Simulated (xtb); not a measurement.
# [CH10BOSi2]− (SMILES [BH3-]O[SiH2]C[SiH3]) at 3 levels

We compute a comparison of 3 runs (GFN2-xTB, GFN0-xTB, GFN1-xTB) of [CH10BOSi2]−. 

The results are computed with xtb 6.7.1.

## Step 1: Starting point

[CH10BOSi2]−: 15 atoms, total charge -1, spin state singlet. SMILES: `[BH3-]O[SiH2]C[SiH3]`. The shape was changed from the relaxed one by the stated rule. At this shape the atoms don't form one bonded unit as the SMILES string has it.

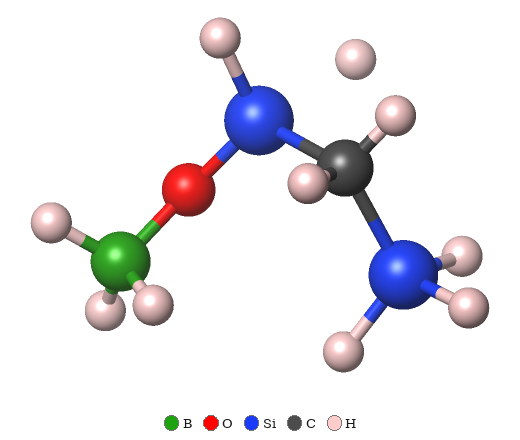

The structure, seen from a chosen angle (boron green, oxygen red, silicon blue, carbon dark grey, hydrogen pink).

## Step 2: Energy and gradient at GFN2-xTB (run 1)

.CHRG reads:

```
-1
```

.UHF reads:

```
0
```

struc.tmol reads:

```
$coord
     -4.573483041475      0.147226672643      3.737139391595  b
     -1.788026733777     -0.075269681270      3.120219400950  o
      0.115966823090     -1.896266466743      1.823791690411  si
     -0.790515901632     -3.071033609378     -1.493471343279  c
     -1.720884764569     -0.434865665525     -3.673875140395  si
     -5.819171605567     -0.610459017025      1.954674121803  h
     -5.005058693817     -1.119494543216      5.602714816348  h
     -5.000069816848      2.361305389300      4.142410056282  h
      0.736193834453     -4.258348533480      3.231316399816  h
      4.434091173344      0.669756733090      1.355330473843  h
     -2.383800689088     -4.367329039087     -1.305330210311  h
      0.761913007009     -4.164032302600     -2.305392172725  h
      0.436766730006      1.248426777247     -4.206437756837  h
     -2.400260203633     -1.476407116374     -6.198719318246  h
     -3.872356854717      1.080203357632     -2.869418729142  h
$end
```

Command:

```console
$ xtb --gfn 2 --grad --parallel 1 -- struc.tmol > xtb.out
```

The program printed:

```text
* xtb version 6.7.1
   ID    Z sym.   atoms
    1    5 b      1
    2    8 o      2
    3   14 si     3, 5
    4    6 c      4
    5    1 h      6-15

           -------------------------------------------------
          |                Calculation Setup                |
           -------------------------------------------------

          program call               : xtb --gfn 2 --grad --parallel 1 -- struc.tmol
          coordinate file            : struc.tmol
          omp threads                :                     1

molecular fragmentation (1/2 indicates fragments):
111111111211111
# atoms in fragment 1/2:    14     1
 fragment masses (1/2) :      104.06        1.01
CMA distance (Bohr)    :   6.294
constraining FC (au)   :  0.0500

[... 6 lines left out ...]
        zeta-weighting                 0.500000
[... 34 lines left out ...]
          :  -> SCF convergence          0.1000000E-05 Eh   :
          :  -> wf. convergence          0.1000000E-03 e    :
[... 12 lines left out ...]
   *** convergence criteria satisfied after 16 iterations ***
[... 28 lines left out ...]
         :: total energy             -16.220253167817 Eh    ::
[... 70 lines left out ...]
molecular dipole:
[... 9 lines left out ...]
           -------------------------------------------------
          | TOTAL ENERGY              -16.220253167817 Eh   |
          | GRADIENT NORM               0.049557352881 Eh/α |
          | HOMO-LUMO GAP               2.343500327717 eV   |
           -------------------------------------------------

------------------------------------------------------------------------
------------------------------------------------------------------------
 total:
 * wall-time:     0 d,  0 h,  0 min,  0.024 sec
 *  cpu-time:     0 d,  0 h,  0 min,  0.024 sec
 * ratio c/w:     1.000 speedup
 SCF:
 * wall-time:     0 d,  0 h,  0 min,  0.011 sec
 *  cpu-time:     0 d,  0 h,  0 min,  0.011 sec
 * ratio c/w:     1.000 speedup
```

Standard error:

```text
normal termination of xtb
```

It took 0.056 s on 1 thread of Intel Xeon Platinum 8375C at 2.90GHz (Ice Lake), shared host.

## Step 3: Energy and gradient at GFN0-xTB (run 2)

.CHRG is that of step 2.

.UHF is that of step 2.

in.coord reads:

```
$coord angs
    -2.4201830     0.0779090     1.9776090  B
    -0.9461830    -0.0398310     1.6511490  O
     0.0613670    -1.0034610     0.9651090  Si
    -0.4183230    -1.6251210    -0.7903110  C
    -0.9106530    -0.2301210    -1.9441310  Si
    -3.0793730    -0.3230410     1.0343690  H
    -2.6485630    -0.5924110     2.9648290  H
    -2.6459230     1.2495490     2.1920690  H
     0.3895770    -2.2534210     1.7099390  H
     2.3464200     0.3544200     0.7172100  H
    -1.2614530    -2.3110910    -0.6907510  H
     0.4031870    -2.2035110    -1.2199610  H
     0.2311270     0.6606390    -2.2259510  H
    -1.2701630    -0.7812810    -3.2802210  H
    -2.0491630     0.5716190    -1.5184310  H
$end
```

Command:

```console
$ xtb --gfn 0 --grad --json -- in.coord | tee in.out
```

The program printed:

```text
* xtb version 6.7.1
   ID    Z sym.   atoms
    1    5 B      1
    2    8 O      2
    3   14 Si     3, 5
    4    6 C      4
    5    1 H      6-15

           -------------------------------------------------
          |                Calculation Setup                |
           -------------------------------------------------

          program call               : xtb --gfn 0 --grad --json -- in.coord
          coordinate file            : in.coord
          omp threads                :                     1

molecular fragmentation (1/2 indicates fragments):
111111111211111
# atoms in fragment 1/2:    14     1
 fragment masses (1/2) :      104.06        1.01
CMA distance (Bohr)    :   6.294
constraining FC (au)   :  0.0500

[... 6 lines left out ...]
        zeta-weighting                 1.000000
[... 60 lines left out ...]
         :: total energy             -17.383328413055 Eh    ::
[... 69 lines left out ...]
Topologies differ in total number of bonds
Writing topology from bond orders to xtbtopo.mol

 dipole moment from electron density (au)
     X       Y       Z
   0.7413  -1.7547  -2.5731  total (Debye):    8.137

           -------------------------------------------------
          | TOTAL ENERGY              -17.383328413055 Eh   |
          | GRADIENT NORM               0.043665156012 Eh/α |
          | HOMO-LUMO GAP               3.241788078305 eV   |
           -------------------------------------------------

------------------------------------------------------------------------
------------------------------------------------------------------------
 total:
 * wall-time:     0 d,  0 h,  0 min,  0.021 sec
 *  cpu-time:     0 d,  0 h,  0 min,  0.021 sec
 * ratio c/w:     1.000 speedup
 SCF:
 * wall-time:     0 d,  0 h,  0 min,  0.006 sec
 *  cpu-time:     0 d,  0 h,  0 min,  0.006 sec
 * ratio c/w:     1.000 speedup
```

Standard error:

```text
normal termination of xtb
```

Wall time 0.053 s (1 thread of Intel Xeon Platinum 8375C at 2.90GHz (Ice Lake), shared host).

## Step 4: Energy and gradient at GFN1-xTB (run 3)

coord reads:

```
$coord angs
    -2.4201830     0.0779090     1.9776090  B
    -0.9461830    -0.0398310     1.6511490  O
     0.0613670    -1.0034610     0.9651090  Si
    -0.4183230    -1.6251210    -0.7903110  C
    -0.9106530    -0.2301210    -1.9441310  Si
    -3.0793730    -0.3230410     1.0343690  H
    -2.6485630    -0.5924110     2.9648290  H
    -2.6459230     1.2495490     2.1920690  H
     0.3895770    -2.2534210     1.7099390  H
     2.3464200     0.3544200     0.7172100  H
    -1.2614530    -2.3110910    -0.6907510  H
     0.4031870    -2.2035110    -1.2199610  H
     0.2311270     0.6606390    -2.2259510  H
    -1.2701630    -0.7812810    -3.2802210  H
    -2.0491630     0.5716190    -1.5184310  H
$end
```

Command:

```console
$ xtb coord -c -1 --gfn 1 --grad > coord.out
```

The program printed:

```text
* xtb version 6.7.1
   ID    Z sym.   atoms
    1    5 B      1
    2    8 O      2
    3   14 Si     3, 5
    4    6 C      4
    5    1 H      6-15

           -------------------------------------------------
          |                Calculation Setup                |
           -------------------------------------------------

          program call               : xtb coord -c -1 --gfn 1 --grad
          coordinate file            : coord
          omp threads                :                     1

molecular fragmentation (1/2 indicates fragments):
111111111211111
# atoms in fragment 1/2:    14     1
 fragment masses (1/2) :      104.06        1.01
CMA distance (Bohr)    :   6.294
constraining FC (au)   :  0.0500

[... 6 lines left out ...]
        zeta-weighting                 0.000000
[... 33 lines left out ...]
          :  -> SCF convergence          0.1000000E-05 Eh   :
          :  -> wf. convergence          0.2000000E-04 e    :
[... 12 lines left out ...]
   *** convergence criteria satisfied after 11 iterations ***
[... 28 lines left out ...]
         :: total energy             -17.524310889870 Eh    ::
[... 60 lines left out ...]
Topologies differ in total number of bonds
Writing topology from bond orders to xtbtopo.mol

 dipole moment from electron density (au)
     X       Y       Z
   1.9422  -0.9334  -2.4311  total (Debye):    8.257

           -------------------------------------------------
          | TOTAL ENERGY              -17.524310889870 Eh   |
          | GRADIENT NORM               0.087518356608 Eh/α |
          | HOMO-LUMO GAP               3.015230575362 eV   |
           -------------------------------------------------

------------------------------------------------------------------------
------------------------------------------------------------------------
 total:
 * wall-time:     0 d,  0 h,  0 min,  0.027 sec
 *  cpu-time:     0 d,  0 h,  0 min,  0.027 sec
 * ratio c/w:     1.000 speedup
 SCF:
 * wall-time:     0 d,  0 h,  0 min,  0.018 sec
 *  cpu-time:     0 d,  0 h,  0 min,  0.018 sec
 * ratio c/w:     1.000 speedup
```

Standard error:

```text
normal termination of xtb
```

It took 0.056 s on 1 thread of Intel Xeon Platinum 8375C at 2.90GHz (Ice Lake), shared host.

## Step 5: All runs side by side

```tsv
run	level	energy (Eh)	HOMO energy (eV)	LUMO energy (eV)	HOMO–LUMO gap (eV)	wall time
1	GFN2-xTB	-16.220253	-5.71	-3.37	2.34	0.056 s
2	GFN0-xTB	-17.383328	-11.52	-8.28	3.24	0.053 s
3	GFN1-xTB	-17.524311	-5.85	-2.84	3.02	0.056 s
```

## Step 6: Summary of results

| quantity | value |
| --- | --- |
| run 3: total energy | -17.52431 Eh |
| run 3: HOMO energy | -5.85 eV |
| run 3: LUMO energy | -2.84 eV |
| run 3: HOMO–LUMO gap | 3.02 eV |
| run 3: dispersion energy | -15.81 kJ/mol |
| run 3: largest force on an atom | 2.580 eV/Å |

What this shows: The HOMO–LUMO gap runs from 2.34 eV (GFN2-xTB) to 3.24 eV (GFN0-xTB). All runs together took 0.17 s, the longest 0.056 s.
